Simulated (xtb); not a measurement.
C2H5AlS: geometry relaxation (part 1 of 4)

System: C2H5AlS, SMILES [CH3][Al]1[CH2][S]1.
Method: GFN-FF (xtb 6.7.1 later snapshot).

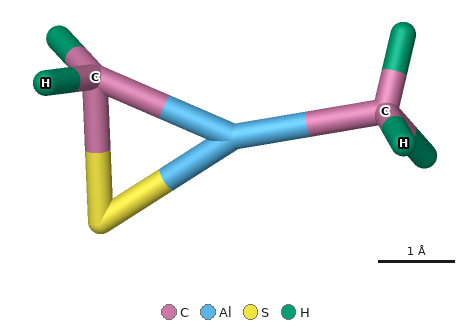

The starting structure (stick view, seen at an oblique angle). Sticks mark near contacts. Bond lengths as drawn: Al–C 2.00 to 2.10 Å, Al–S 2.19 Å, C–H 0.94 to 1.20 Å and C–S 2.01 Å.

**Input (mol.xyz)**
```
9

C     -0.28706000     1.70424000    -0.94789000
Al     0.07544000    -0.23862000    -0.24710000
C      0.25757000    -1.38282000     1.38426000
S      0.58955000    -2.36110000    -0.34528000
H     -0.93066000     1.42514000    -1.91834000
H     -1.00756000     2.16330000    -0.31633000
H      0.49722000     2.13603000    -1.23143000
H      1.20071000    -1.48858000     1.87383000
H     -0.55313000    -1.99848000     1.84044000
```

Run as:
```bash
xtb mol.xyz --gfnff -o vtight > out.txt 2> xtb.err
```

**The program's output**
```
* xtb version 6.7.1
   ID    Z sym.   atoms
    1    6 C      1, 3
    2   13 Al     2
    3   16 S      4
    4    1 H      5-9

           -------------------------------------------------
          |                Calculation Setup                |
           -------------------------------------------------

          program call               : xtb mol.xyz --gfnff -o vtight
          coordinate file            : mol.xyz
          omp threads                :                     1

          ==================== Thresholds ====================
          CN  :   150.00000
          rep :   500.00000
          disp:  2500.00000
          HB1 :   250.00000
          HB2 :   450.00000

          Pauling EN used:
          Z : 1  EN :  2.20
          Z : 6  EN :  2.55
          Z :13  EN :  1.61
          Z :16  EN :  2.58
          electric field strengths (au): 0.000

           -------------------------------------------------
          |           Force Field Initialization            |
           -------------------------------------------------

          distances ...
          ----------------------------------------
          generating topology and atomic info file ...
          pair mat ...
          computing topology distances matrix with Floyd-Warshall algo ...
          making topology EEQ charges ...
          #fragments for EEQ constrain: 1
          ----------------------------------------
          generating topology and atomic info file ...
          pair mat ...
          computing topology distances matrix with Floyd-Warshall algo ...
          making topology EEQ charges ...
          #fragments for EEQ constrain: 1
          rings ...
          # BATM   24
          # H in HB   2
WARNING: probably wrong pi occupation for system 1. Second attempt with Nel=Nel-1!
 at,nb,topo%hyb,Npiel:           3 C                                                                                          3           2           1
 at,nb,topo%hyb,Npiel:           4 S                                                                                          2           3           2

          eigenvalues
 #    :           1          2
 occ. :        1.995      0.005
 eps  :        -3.137      0.995

  atom   neighbors  erfCN metchar sp-hybrid imet pi  qest     coordinates
    1  C       4    3.44   0.00         3    0    0  -0.076   -0.542465    3.220547   -1.791252
    2  Al      3    2.74   0.08         2    1    0   0.107    0.142561   -0.450926   -0.466951
    3  C       3    3.44   0.00         2    0    1  -0.058    0.486737   -2.613151    2.615872
    4  S       2    1.86   0.00         3    0    1  -0.122    1.114088   -4.461832   -0.652485
    5  H       1    0.94   0.02         0    0    0   0.027   -1.758693    2.693124   -3.625137
    6  H       1    0.98   0.00         0    0    0   0.027   -1.904012    4.088045   -0.597777
    7  H       1    0.98   0.00         0    0    0   0.027    0.939610    4.036512   -2.327065
    8  H       1    0.98   0.00         0    0    0   0.034    2.269013   -2.813009    3.541026
    9  H       1    0.97   0.01         0    0    0   0.034   -1.045264   -3.776580    3.477928

          #atoms :   9
          #bonds :   9
          #angl  :   13
          #tors  :   15
          #nmol  :   1
          #optfrag :   1
           -------------------------------------------------
          |                   G F N - F F                   |
          |          A general generic force-field          |
          |                  Version 1.0.3                  |
           -------------------------------------------------
          Number of HB bonds (bound hydrogen)     2
          Number of HB bonds (unbound hydrogen)   0
          Number of XB bonds                      0

 E+G (total)                   0 d,  0 h,  0 min,  0.000 sec
 distance/D3 list               ...        0 min,  0.000 sec (  0.912%)
 non bonded repulsion           ...        0 min,  0.000 sec (  5.898%)
 dCN                            ...        0 min,  0.000 sec (  3.382%)
 EEQ energy and q               ...        0 min,  0.000 sec ( 14.934%)
 D3                             ...        0 min,  0.000 sec (  8.733%)
 EEQ gradient                   ...        0 min,  0.000 sec (  2.500%)
 bonds                          ...        0 min,  0.000 sec (  8.076%)
 bend and torsion               ...        0 min,  0.000 sec ( 27.117%)
 bonded ATM                     ...        0 min,  0.000 sec (  3.123%)
 HB/XB (incl list setup)        ...        0 min,  0.000 sec ( 16.205%)

         :::::::::::::::::::::::::::::::::::::::::::::::::::::
         ::                     SUMMARY                     ::
         :::::::::::::::::::::::::::::::::::::::::::::::::::::
         :: total energy              -1.159524208243 Eh    ::
         :: gradient norm              0.288408764098 Eh/a0 ::
         ::.................................................::
         :: bond energy               -1.237198366160 Eh    ::
         :: angle energy               0.013532549175 Eh    ::
         :: torsion energy             0.017177036034 Eh    ::
         :: repulsion energy           0.059056106092 Eh    ::
         :: electrostat energy        -0.008565381186 Eh    ::
         :: dispersion energy         -0.003637463189 Eh    ::
         :: HB energy                  0.000000000000 Eh    ::
         :: XB energy                  0.000000000000 Eh    ::
         :: bonded atm energy          0.000111310989 Eh    ::
         :: external energy            0.000000000000 Eh    ::
         :: add. restraining           0.000000000000 Eh    ::
         :: total charge              -0.000000000000 e     ::
         :::::::::::::::::::::::::::::::::::::::::::::::::::::

      -----------------------------------------------------------
     |                   =====================                   |
     |                        A N C O P T                        |
     |                   =====================                   |
     |               Approximate Normal Coordinate               |
     |                Rational Function Optimizer                |
      -----------------------------------------------------------

          ...................................................
          :                      SETUP                      :
          :.................................................:
          :   optimization level         verytight          :
          :   max. optcycles                   200          :
          :   ANC micro-cycles                  20          :
          :   degrees of freedom                21          :
          :.................................................:
          :   RF solver                   davidson          :
          :   write xtbopt.log                true          :
          :   linear?                        false          :
          :   energy convergence         0.1000000E-06 Eh   :
          :   grad. convergence          0.2000000E-03 Eh/α :
          :   maximum RF displ.          1.0000000          :
          :   Hlow (freq-cutoff)         0.1000000E-01      :
          :   Hmax (freq-cutoff)         5.0000000          :
          :   S6 in model hess.         20.0000000          :
          ...................................................

generating ANC from exact Hessian ...
Using GFN-FF Lindh-Hessian
 Shifting diagonal of input Hessian by    9.9837778180719636E-003
 Lowest  eigenvalues of input Hessian
    0.000000    0.000000    0.000000    0.000000    0.000000    0.000000
    0.010000    0.013068    0.015754    0.030537    0.050415    0.055358
    0.095996    0.118134    0.142426    0.172898    0.204318    0.270809
 Highest eigenvalues
    0.522370    0.792765    1.078086    1.207445    1.427712    1.859528

........................................................................
.............................. CYCLE    1 ..............................
........................................................................
     iter. time                 ...        0 min,  0.000 sec
 * total energy  :    -1.1595242 Eh     change        0.0000000E+00 Eh
   gradient norm :     0.2884088 Eh/α   predicted     0.0000000E+00 (   0.00%)
   displ. norm   :     0.3122975 α      lambda       -0.7473862E-01
   maximum displ.:     0.1752204 α      in ANC's #15, #14, #16, ...

........................................................................
.............................. CYCLE    2 ..............................
........................................................................
     iter. time                 ...        0 min,  0.000 sec
 * total energy  :    -1.2137514 Eh     change       -0.5422718E-01 Eh
   gradient norm :     0.1202360 Eh/α   predicted    -0.4101392E-01 ( -24.37%)
   displ. norm   :     0.2954385 α      lambda       -0.3065282E-01
   maximum displ.:     0.2111178 α      in ANC's #15, #14, #16, ...

........................................................................
.............................. CYCLE    3 ..............................
........................................................................
     iter. time                 ...        0 min,  0.000 sec
 * total energy  :    -1.2278914 Eh     change       -0.1414002E-01 Eh
   gradient norm :     0.0452240 Eh/α   predicted    -0.1666415E-01 (  17.85%)
   displ. norm   :     0.1334325 α      lambda       -0.3491939E-02
   maximum displ.:     0.0680037 α      in ANC's #8, #6, #10, ...

........................................................................
.............................. CYCLE    4 ..............................
........................................................................
     iter. time                 ...        0 min,  0.000 sec
 * total energy  :    -1.2301103 Eh     change       -0.2218876E-02 Eh
   gradient norm :     0.0221531 Eh/α   predicted    -0.1777053E-02 ( -19.91%)
   displ. norm   :     0.1192407 α      lambda       -0.1666570E-02
   maximum displ.:     0.0555028 α      in ANC's #10, #4, #14, ...

........................................................................
.............................. CYCLE    5 ..............................
........................................................................
     iter. time                 ...        0 min,  0.000 sec
 * total energy  :    -1.2312463 Eh     change       -0.1136017E-02 Eh
   gradient norm :     0.0142386 Eh/α   predicted    -0.8451337E-03 ( -25.61%)
   displ. norm   :     0.1129072 α      lambda       -0.8739477E-03
   maximum displ.:     0.0639021 α      in ANC's #10, #2, #15, ...

........................................................................
.............................. CYCLE    6 ..............................
........................................................................
     iter. time                 ...        0 min,  0.000 sec
 * total energy  :    -1.2318581 Eh     change       -0.6117790E-03 Eh
   gradient norm :     0.0113541 Eh/α   predicted    -0.4425442E-03 ( -27.66%)
   displ. norm   :     0.1332786 α      lambda       -0.5946180E-03
   maximum displ.:     0.0899704 α      in ANC's #2, #10, #15, ...

........................................................................
.............................. CYCLE    7 ..............................
........................................................................
     iter. time                 ...        0 min,  0.000 sec
 * total energy  :    -1.2323092 Eh     change       -0.4511603E-03 Eh
   gradient norm :     0.0090199 Eh/α   predicted    -0.3025906E-03 ( -32.93%)
   displ. norm   :     0.2773871 α      lambda       -0.7629651E-03
   maximum displ.:     0.2271830 α      in ANC's #2, #10, #3, ...

........................................................................
.............................. CYCLE    8 ..............................
........................................................................
     iter. time                 ...        0 min,  0.000 sec
 * total energy  :    -1.2328538 Eh     change       -0.5445742E-03 Eh
   gradient norm :     0.0177579 Eh/α   predicted    -0.4108360E-03 ( -24.56%)
   displ. norm   :     0.3108950 α      lambda       -0.8481152E-03
   maximum displ.:     0.2201521 α      in ANC's #2, #3, #1, ...

........................................................................
.............................. CYCLE    9 ..............................
........................................................................
     iter. time                 ...        0 min,  0.000 sec
 * total energy  :    -1.2334429 Eh     change       -0.5890666E-03 Eh
   gradient norm :     0.0242852 Eh/α   predicted    -0.4650431E-03 ( -21.05%)
   displ. norm   :     0.3217963 α      lambda       -0.1514409E-02
   maximum displ.:     0.1742651 α      in ANC's #1, #2, #3, ...

........................................................................
.............................. CYCLE   10 ..............................
........................................................................
     iter. time                 ...        0 min,  0.000 sec
 * total energy  :    -1.2345589 Eh     change       -0.1116041E-02 Eh
   gradient norm :     0.0198696 Eh/α   predicted    -0.8356134E-03 ( -25.13%)
   displ. norm   :     0.6397222 α      lambda       -0.2942483E-02
   maximum displ.:     0.4029783 α      in ANC's #2, #1, #9, ...

........................................................................
.............................. CYCLE   11 ..............................
........................................................................
     iter. time                 ...        0 min,  0.000 sec
 * total energy  :    -1.2366017 Eh     change       -0.2042748E-02 Eh
   gradient norm :     0.0373012 Eh/α   predicted    -0.2073353E-02 (   1.50%)
   displ. norm   :     0.4150098 α      lambda       -0.5770009E-02
   maximum displ.:     0.2179336 α      in ANC's #9, #4, #5, ...

........................................................................
.............................. CYCLE   12 ..............................
........................................................................
     iter. time                 ...        0 min,  0.000 sec
 * total energy  :    -1.2404795 Eh     change       -0.3877875E-02 Eh
   gradient norm :     0.0451771 Eh/α   predicted    -0.3381898E-02 ( -12.79%)
   displ. norm   :     0.4010981 α      lambda       -0.5777145E-02
   maximum displ.:     0.2162257 α      in ANC's #1, #9, #3, ...

........................................................................
.............................. CYCLE   13 ..............................
........................................................................
     iter. time                 ...        0 min,  0.000 sec
 * total energy  :    -1.2447175 Eh     change       -0.4237943E-02 Eh
   gradient norm :     0.0295967 Eh/α   predicted    -0.3353289E-02 ( -20.87%)
   displ. norm   :     0.7065232 α      lambda       -0.6750702E-02
   maximum displ.:     0.3786768 α      in ANC's #9, #2, #4, ...
```

Cost: the xtb run behind this (9 atoms in its input) took 0.02 s on one thread of Arm Neoverse V1. The host was shared with other jobs.
